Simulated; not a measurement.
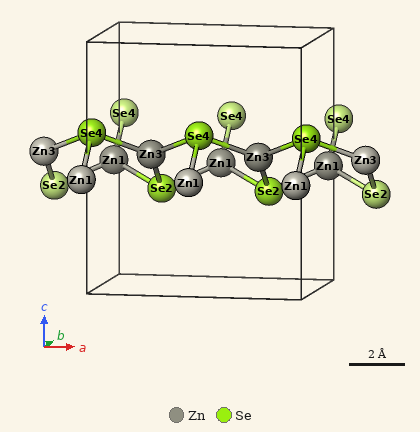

Figure 1. The structure as given in the input (ball-and-stick view of the 2 × 1 repeat of the cell, with the vacuum cut short, seen slightly off an axis; neighbours outside the cell are drawn fainter; atoms are numbered from 1 in the order of the input). Near neighbours in the crystal (not all of them lie inside the picture): Zn has 3 Se at 2.39 to 2.43 Å; Se has 3 Zn at 2.39 to 2.43 Å.

ZnSe: single-point calculation

ZnSe (slab, 4 atoms in the cell), computed with DFT, PBE, all-electron LAPW, Dirac equation with spin-orbit coupling.

It belongs to a series of runs on one base structure; here: spin-orbit coupling on, LAPW. Figures and captions count atoms from 1; the log counts them from 0 in places.

**Input**
```yaml
crystal:
  lattice:
    - [4.0536314812, 0.0, 0.0]
    - [0.0, 5.7327006175, 0.0]
    - [0.0, 0.0, 18.0268]
  atoms:
    - { symbol: Zn, position: [0.0, 0.8380195923, 0.4824675157] }
    - { symbol: Se, position: [0.5, 0.6619806122, 0.4336723251] }
    - { symbol: Zn, position: [0.5, 0.338018275, 0.5175328881] }
    - { symbol: Se, position: [0.0, 0.1619815204, 0.5663272711] }
kpoints:
  mp_grid: { grid: [6, 5, 1] }
scf:
  occupations: { method: fermi_dirac, width: 0.02 }
hamiltonian:
  xc: pbe
  pseudopotentials: { kind: all_electron, lapw: { basis_error: 0.001 } }
output:
  forces: true
  stress: true
  eigenvalues: true
efield:
  axis: 3
  amplitude: 0
  dipole_correction: true
magnetization:
  noncollinear: true
  spin_orbit: true
```

Run as:
```bash
dft run input.yaml --threads 1 --pin off --max-ram 3584MiB --backend cpu --events-out ev --progress --plain --runs-dir out
```

**Log**
```
LAPW: plane waves up to 9.317 Å⁻¹, error target 1.0e-3 eV per atom; Dirac's equation on spinors; Zn in spheres of 1.215 Å, 20 of its electrons in bands; Se in spheres of 1.180 Å, 24 of its electrons in bands (how accurate: hamiltonian.pseudopotentials.lapw.basis_error, Limitations)
Engine: dft, x86_64-unknown-linux-gnu
Pseudopotentials: kind: all_electron
Pseudopotential: Zn, LAPW, valence charge 20, lapw/all_electron/dirac/gaussian/Zn, Dirac's equation, gaussian nucleus
Pseudopotential: Se, LAPW, valence charge 24, lapw/all_electron/dirac/gaussian/Se, Dirac's equation, gaussian nucleus
Functional definition: PBE
  parameter kappa = 0.804
  parameter beta = 0.06672455060314922
  exchange = pbe_x(kappa = kappa, mu = beta*pi^2/3)
  correlation = pbe_c(beta = beta)
non-collinear run that drives no moment, with spin-orbit: no starting moment large enough to seed its density (crystal.atoms[].spin), no starting occupations that ask for one, no magnetisation constraint and no magnetic field, so the semilocal B_xc is pinned to zero
Crystal: 4 atoms, lattice volume = 418.911 Å³
Basis set: ecut = 330.75259726812544 eV, 5709 PW (Γ), exchange–correlation at level 2
Bands: 106, of which v1, the nominal top of the filled ones, is band 88 counted from 1 (87 counted from 0)
Symmetry: 2 space group operations + 2 with time reversal
k-points: 12 of 30 (time reversal used)
Non-local potential: Zn, projectors of the file, none
Non-local potential: Se, projectors of the file, none
Initial density: superposition of atomic densities (neutral atoms: chi_scale 0, normalization atom)
Initial wavefunctions: plane waves of lowest kinetic energy (no species holds an atomic orbital)
Functional: x = pbe(κ = 0.804, μ = 0.2195149727645171), c = pbe(β = 0.06672455060314922)
iter 1 solved again at ethr=2.68e-3 eV; its pass at ethr=1.00e-1 eV (dr2=2.36e0 eV) is discarded
SCF iter   1: F=—  HF=-230012.043588 eV  |F-HF|=—  |Δ(HF+E_count)|=         —  Δρ=1.58e-2  dr2=2.36e0  dr2_m=0.00e0 (ungated)  ethr=2.68e-3  |M|=0.00e0 ∫|m|=0.00e0 μB  β_m=0.30  p=0.000 e·Å  D=2.42e-13 V/Å  ΔV_dip=-0.00 eV  dr2_dipole=9.23e-11  V_vac-E_F(+/−)=5.01/5.01 eV  ⟨swp⟩=2.7  Hψ=8099  notcnv=0
efield: sawtooth ramp at fractional position 0.9500 (placed from the atoms, in the widest stretch of the axis that holds none; the zero of the levels goes with the place), width 0.1000; the density the first Hamiltonian is built on has a dipole p = -0.000 e·Å; the dipole correction subtracts the counter field D = -2.09e-14 V/Å, which shifts the + side's vacuum level by +0.00 eV against the − side's; the planar-averaged density in the ramp window peaks in size at 4.6e-8 e/Å³
preconditioner: auto → Resta (q_TF=auto, 2.104 Å⁻¹)  ε∞=2.1  [insulator: Δε(μ)=2.654 eV  Ē_g=10.545 eV  σ=0.020 eV  W_gap=1.00  n_scr=72 (ndim 8)  ℏωp=10.9 eV  f_vac=0.737  D(μ)=0.00/eV (n_scr^D=0)  ε∞_Penn≈2.1  vacuum switching on, ρ_ref=8.1e-3 e/Å³]
spin=Noncollinear: Resta preconditioning applied to the charge; magnetization (m_x, m_y, m_z) channels mix plain (no charge-response kernel on spin).
SCF iter   2: F=—  HF=-230011.374289 eV  |F-HF|=—  |Δ(HF+E_count)|=   6.69e-1  Δρ=8.78e-3  dr2=6.40e-1  dr2_m=0.00e0 (ungated)  ethr=2.68e-3  |M|=0.00e0 ∫|m|=0.00e0 μB  β_m=0.39  p=0.000 e·Å  D=1.40e-6 V/Å  ΔV_dip=-0.00 eV  dr2_dipole=6.01e-12  V_vac-E_F(+/−)=5.00/5.00 eV  ⟨swp⟩=2.2  Hψ=3725  notcnv=0
SCF iter   3: F=—  HF=-230011.216280 eV  |F-HF|=—  |Δ(HF+E_count)|=   1.58e-1  Δρ=4.04e-3  dr2=1.03e-1  dr2_m=0.00e0 (ungated)  ethr=7.28e-4  |M|=0.00e0 ∫|m|=0.00e0 μB  β_m=0.41  p=0.000 e·Å  D=1.92e-6 V/Å  ΔV_dip=-0.00 eV  dr2_dipole=1.10e-12  V_vac-E_F(+/−)=4.79/4.79 eV  ⟨swp⟩=3.1  Hψ=3788  notcnv=0  defer=1
SCF iter   4: F=—  HF=-230011.193350 eV  |F-HF|=—  |Δ(HF+E_count)|=         —  Δρ=1.76e-3  dr2=1.48e-2  dr2_m=0.00e0 (ungated)  ethr=1.18e-4  |M|=0.00e0 ∫|m|=0.00e0 μB  β_m=0.55  p=0.000 e·Å  D=1.67e-6 V/Å  ΔV_dip=-0.00 eV  dr2_dipole=6.80e-14  V_vac-E_F(+/−)=4.71/4.71 eV  ⟨swp⟩=3.1  Hψ=3876  notcnv=0
the basis was enlarged: its passes take 1.5 MiB over the memory plan, 1 of 1 planned eigensolver slots
iter 5 solved again at ethr=5.62e-7 eV; its pass at ethr=1.68e-5 eV (dr2=4.94e-4 eV) is discarded
SCF iter   5: F=—  HF=-230011.194716 eV  |F-HF|=—  |Δ(HF+E_count)|=   1.37e-3  Δρ=3.45e-4  dr2=4.94e-4  dr2_m=0.00e0 (ungated)  ethr=5.62e-7  |M|=0.00e0 ∫|m|=0.00e0 μB  β_m=0.57  p=0.000 e·Å  D=1.96e-6 V/Å  ΔV_dip=-0.00 eV  dr2_dipole=8.03e-12  V_vac-E_F(+/−)=4.63/4.63 eV  ⟨swp⟩=2.0  Hψ=6563  notcnv=0
SCF iter   6: F=—  HF=-230011.194961 eV  |F-HF|=—  |Δ(HF+E_count)|=   2.45e-4  Δρ=9.75e-5  dr2=4.57e-5  dr2_m=0.00e0 (ungated)  ethr=5.61e-7  |M|=0.00e0 ∫|m|=0.00e0 μB  β_m=0.63  p=0.000 e·Å  D=1.11e-6 V/Å  ΔV_dip=-0.00 eV  dr2_dipole=8.23e-12  V_vac-E_F(+/−)=4.62/4.62 eV  ⟨swp⟩=3.0  Hψ=3646  notcnv=0
SCF iter   7: F=—  HF=-230011.195018 eV  |F-HF|=—  |Δ(HF+E_count)|=   5.71e-5  Δρ=3.72e-5  dr2=5.76e-6  dr2_m=0.00e0 (ungated)  ethr=5.19e-8  |M|=0.00e0 ∫|m|=0.00e0 μB  β_m=0.76  p=0.000 e·Å  D=2.17e-6 V/Å  ΔV_dip=-0.00 eV  dr2_dipole=1.35e-11  V_vac-E_F(+/−)=4.62/4.62 eV  ⟨swp⟩=3.0  Hψ=3722  notcnv=0
SCF iter   8: F=—  HF=-230011.195026 eV  |F-HF|=—  |Δ(HF+E_count)|=   8.26e-6  Δρ=5.40e-6  dr2=2.05e-7  dr2_m=0.00e0 (ungated)  ethr=6.55e-9  |M|=0.00e0 ∫|m|=0.00e0 μB  β_m=0.76  p=0.000 e·Å  D=1.99e-7 V/Å  ΔV_dip=-0.00 eV  dr2_dipole=7.28e-11  V_vac-E_F(+/−)=4.62/4.62 eV  ⟨swp⟩=3.0  Hψ=3680  notcnv=0
SCF iter   9: F=-230011.195026 eV  HF=-230011.195026 eV  |F-HF|=6.46e-9  |Δ(HF+E_count)|=   2.00e-7  Δρ=1.41e-6  dr2=1.24e-8  dr2_m=0.00e0 (ungated)  ethr=2.33e-10  |M|=0.00e0 ∫|m|=0.00e0 μB  p=0.000 e·Å  D=3.38e-6 V/Å  ΔV_dip=-0.00 eV  dr2_dipole=1.24e-10  V_vac-E_F(+/−)=4.62/4.62 eV  ⟨swp⟩=3.0  Hψ=3720  notcnv=0
SCF 1 converged in 9 iterations: F = -230011.195026 eV  dr2 = 1.24e-8
```

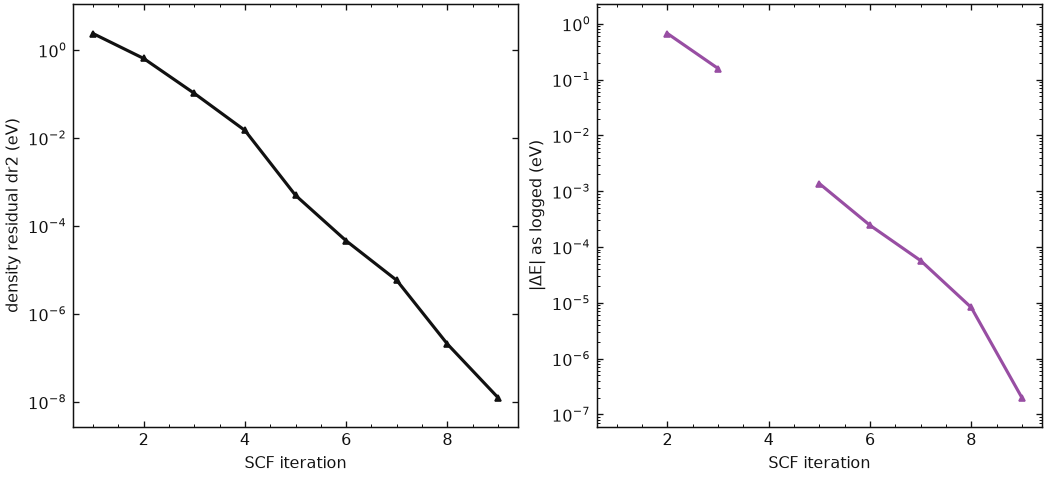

Figure 2. Convergence of the self-consistent field: density residual dr2 and size of the energy change against the SCF iteration. The residual falls at every step.

```
SCF converged after 9 iterations
Magnetization: |M| = 0.0000 μB,  M = (+0.0000, +0.0000, +0.0000) μB
Absolute magnetization: 0.0000 μB (∫|m|)
  site 0: m = (+0.0000, +0.0000, +0.0000) μB, |m| = 0.0000 μB  (R = 1.21 Å)
  site 1: m = (+0.0000, +0.0000, +0.0000) μB, |m| = 0.0000 μB  (R = 1.18 Å)
  site 2: m = (+0.0000, +0.0000, +0.0000) μB, |m| = 0.0000 μB  (R = 1.21 Å)
  site 3: m = (+0.0000, +0.0000, +0.0000) μB, |m| = 0.0000 μB  (R = 1.18 Å)
Free energy (F): -230011.195026 eV
Harris-Foulkes:  -230011.195026 eV  (|F-HF|=6.46e-9)
Internal energy: -230011.195026 eV  (E = F + TS)
E sigma→0 (E₀):  -230011.195026 eV
Fermi energy:    -1.629039 eV
Dipole field:    D = 0.000003 V/Å  (p = 0.000008 e·Å, saw-weighted, corrected)
Work function:   Φ+ = 4.6152 eV   Φ− = 4.6152 eV
Levels:          The Fermi level and band energies are counted from a zero that moves with the ramp; work functions are not
--- Per-component energies (eV) ---
  E_band       = -5400.595041
  E_kinetic    = 234989.329993
  E_xc         = -8691.635161
  E_efield     = 0.000000  (sawtooth field / dipole correction)
  E_electrostatic = -456308.889858  (all electrons and nuclei)
  E_smearing   = -0.000000  (= −TS)
  E_closure    = 0.000000  (closes the sum)
  E_atoms      = -229999.810997  (free atoms, spherical and without spin; not in F)
  Σ components = -230011.195026   (vs F -230011.195026, Δ=0.00e0)
  Basis errors (estimates in eV, not in F): energy 5.1e-4 per atom: plane waves 4.6e-4 (2.8e-4 summed), levels above the bands 1.5e-129, relativity 6.5e-8, radial functions 4.2e-5, core shells 1.5e-9; eigenvalues (radial functions only) 8.4e-7; not estimated: angular momenta, meshes, grids; target (lapw.basis_error) 1.0e-3; muffin-tin radii Zn 1.215 Å, Se 1.180 Å
--- Forces (eV/Å), atoms counted from 1 ---
  atom   1  Zn     0.00000000    -0.00277171    -0.00394028
  atom   2  Se     0.00000000     0.00274802     0.00298448
  atom   3  Zn     0.00000000    -0.00266303     0.00383767
  atom   4  Se     0.00000000     0.00272457    -0.00287841
  max |Σ_I F_I| component: 3.79e-5 eV/Å
--- Stress (GPa, compression-positive) ---
       -0.568174       0.000000       0.000000
        0.000000       0.008882       0.000010
        0.000000       0.000010      -0.000939
  P = ⅓ Tr σ = -0.1867 GPa (-1.867 kbar)
--- Band table (eV; the first three rows and the last of 12) ---
  k-point 0: bands = ["-209.5248", "-209.5248", "-209.5248", "-209.5248", "-152.9911", "-152.9911", "-152.9910", "-152.9910", "-147.1358", "-147.1358", "-147.1357", "-147.1357", "-147.1032", "-147.1032", "-147.1031", "-147.1031", "-127.8435", "-127.8435", "-127.8432", "-127.8432", "-84.0914", "-84.0914", "-84.0910", "-84.0910", "-81.0683", "-81.0683", "-81.0679", "-81.0679", "-80.9828", "-80.9828", "-80.9825", "-80.9825", "-49.7681", "-49.7681", "-49.7680", "-49.7680", "-49.7308", "-49.7308", "-49.7307", "-49.7307", "-48.8821", "-48.8821", "-48.8819", "-48.8819", "-48.8511", "-48.8511", "-48.8510", "-48.8510", "-48.8334", "-48.8334", "-48.8333", "-48.8333", "-15.1232", "-15.1232", "-14.5741", "-14.5741", "-9.2746", "-9.2746", "-9.1434", "-9.1434", "-9.0823", "-9.0823", "-9.0134", "-9.0134", "-8.8963", "-8.8963", "-8.8186", "-8.8186", "-8.7633", "-8.7633", "-8.6803", "-8.6803", "-8.6707", "-8.6707", "-8.6164", "-8.6164", "-6.1474", "-6.1474", "-5.3482", "-5.3482", "-4.1952", "-4.1952", "-4.0671", "-4.0671", "-3.6439", "-3.6439", "-2.8225", "-2.8225", "-0.4357", "-0.4357", "0.3453", "0.3453", "0.8785", "0.8785", "2.6473", "2.6473", "2.6725", "2.6725", "3.3144", "3.3144", "3.7853", "3.7853", "4.0634", "4.0634", "4.4654", "4.4654"]
  k-point 1: bands = ["-209.5248", "-209.5248", "-209.5248", "-209.5248", "-152.9911", "-152.9911", "-152.9910", "-152.9910", "-147.1358", "-147.1358", "-147.1357", "-147.1357", "-147.1032", "-147.1032", "-147.1031", "-147.1031", "-127.8435", "-127.8435", "-127.8432", "-127.8432", "-84.0914", "-84.0914", "-84.0911", "-84.0911", "-81.0683", "-81.0683", "-81.0679", "-81.0679", "-80.9828", "-80.9828", "-80.9825", "-80.9825", "-49.7681", "-49.7681", "-49.7680", "-49.7680", "-49.7308", "-49.7308", "-49.7307", "-49.7307", "-48.8821", "-48.8821", "-48.8820", "-48.8820", "-48.8511", "-48.8511", "-48.8510", "-48.8510", "-48.8334", "-48.8334", "-48.8333", "-48.8333", "-15.0718", "-15.0718", "-14.6271", "-14.6271", "-9.2572", "-9.2572", "-9.1520", "-9.1520", "-9.0782", "-9.0781", "-9.0133", "-9.0133", "-8.9059", "-8.9059", "-8.8204", "-8.8203", "-8.7552", "-8.7552", "-8.6831", "-8.6830", "-8.6596", "-8.6595", "-8.6207", "-8.6206", "-6.2629", "-6.2629", "-5.6099", "-5.6099", "-4.0781", "-4.0781", "-3.7865", "-3.7865", "-3.4971", "-3.4971", "-2.9549", "-2.9549", "-0.1828", "-0.1828", "0.3432", "0.3432", "1.0289", "1.0289", "2.5684", "2.5684", "2.7776", "2.7776", "3.2873", "3.2873", "3.9159", "3.9159", "4.1629", "4.1629", "4.3474", "4.3474"]
  k-point 2: bands = ["-209.5248", "-209.5248", "-209.5248", "-209.5248", "-152.9911", "-152.9911", "-152.9910", "-152.9910", "-147.1358", "-147.1358", "-147.1357", "-147.1357", "-147.1032", "-147.1032", "-147.1031", "-147.1031", "-127.8435", "-127.8435", "-127.8432", "-127.8432", "-84.0914", "-84.0914", "-84.0911", "-84.0911", "-81.0683", "-81.0683", "-81.0679", "-81.0679", "-80.9828", "-80.9828", "-80.9825", "-80.9825", "-49.7681", "-49.7681", "-49.7680", "-49.7680", "-49.7308", "-49.7308", "-49.7307", "-49.7307", "-48.8821", "-48.8821", "-48.8820", "-48.8820", "-48.8511", "-48.8511", "-48.8510", "-48.8510", "-48.8334", "-48.8334", "-48.8333", "-48.8333", "-14.9358", "-14.9358", "-14.7658", "-14.7658", "-9.2166", "-9.2166", "-9.1770", "-9.1770", "-9.0577", "-9.0577", "-9.0272", "-9.0272", "-8.8996", "-8.8996", "-8.8611", "-8.8611", "-8.7245", "-8.7245", "-8.6975", "-8.6975", "-8.6365", "-8.6363", "-8.6266", "-8.6266", "-6.3097", "-6.3097", "-6.0546", "-6.0546", "-3.7634", "-3.7634", "-3.4649", "-3.4649", "-3.3044", "-3.3044", "-3.2306", "-3.2306", "0.2307", "0.2307", "0.3310", "0.3310", "1.6055", "1.6055", "2.2240", "2.2240", "3.2134", "3.2134", "3.5863", "3.5863", "3.8055", "3.8055", "4.0044", "4.0044", "4.2457", "4.2457"]
  k-point 11: bands = ["-209.5248", "-209.5248", "-209.5248", "-209.5248", "-152.9911", "-152.9911", "-152.9910", "-152.9910", "-147.1358", "-147.1358", "-147.1357", "-147.1357", "-147.1032", "-147.1032", "-147.1031", "-147.1031", "-127.8435", "-127.8435", "-127.8432", "-127.8432", "-84.0914", "-84.0914", "-84.0911", "-84.0911", "-81.0683", "-81.0683", "-81.0679", "-81.0679", "-80.9828", "-80.9828", "-80.9825", "-80.9825", "-49.7681", "-49.7681", "-49.7680", "-49.7680", "-49.7309", "-49.7309", "-49.7308", "-49.7308", "-48.8820", "-48.8820", "-48.8819", "-48.8819", "-48.8511", "-48.8511", "-48.8510", "-48.8510", "-48.8334", "-48.8334", "-48.8333", "-48.8333", "-14.5604", "-14.5603", "-14.5600", "-14.5600", "-9.1721", "-9.1635", "-9.1449", "-9.0953", "-9.0764", "-9.0624", "-8.9307", "-8.8887", "-8.8732", "-8.8350", "-8.8307", "-8.8017", "-8.7519", "-8.7358", "-8.6896", "-8.6739", "-8.6000", "-8.5583", "-8.5139", "-8.4962", "-6.9346", "-6.9314", "-6.9282", "-6.9247", "-4.4853", "-4.3916", "-4.3521", "-4.3147", "-4.0737", "-4.0669", "-3.9710", "-3.9554", "1.1266", "1.1468", "1.1946", "1.1970", "1.7527", "1.7670", "1.7777", "1.7791", "4.3579", "4.3621", "4.3684", "4.3713", "5.2478", "5.2503", "5.2563", "5.2589", "5.3669", "5.3908"]
```

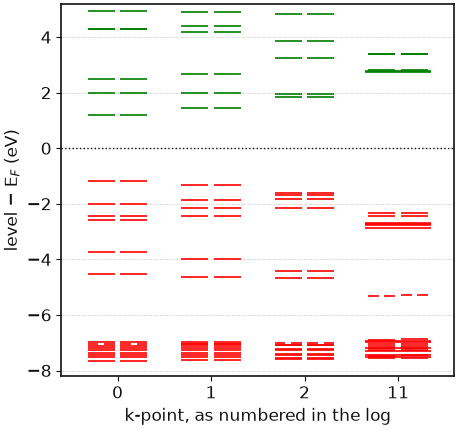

Figure 3. Kohn–Sham levels near the Fermi level (dotted) at the few k-points that the log prints; levels within 0.02 eV of each other stand side by side. Among these points the highest filled and lowest empty levels are 2.39 eV apart, which is the gap on the mesh.

**Summary**

- outcome: converged
- electrons in bands (core shells apart): 88
- free energy: −230011.1950 eV
- Fermi energy: −1.629 eV
- gap on the k-point mesh: 2.39 eV
- net moment of the cell: 0.00 μB
- integrated absolute moment: 0.00 μB
- largest force (length of the vector): 0.005 eV/Å
- hardware: 1 thread of Intel Xeon @ 2.50GHz (Skylake/Cascade Lake), 32 GiB of memory available, shared host
- wall time: 8.6 min
- peak memory: 2.7 GiB
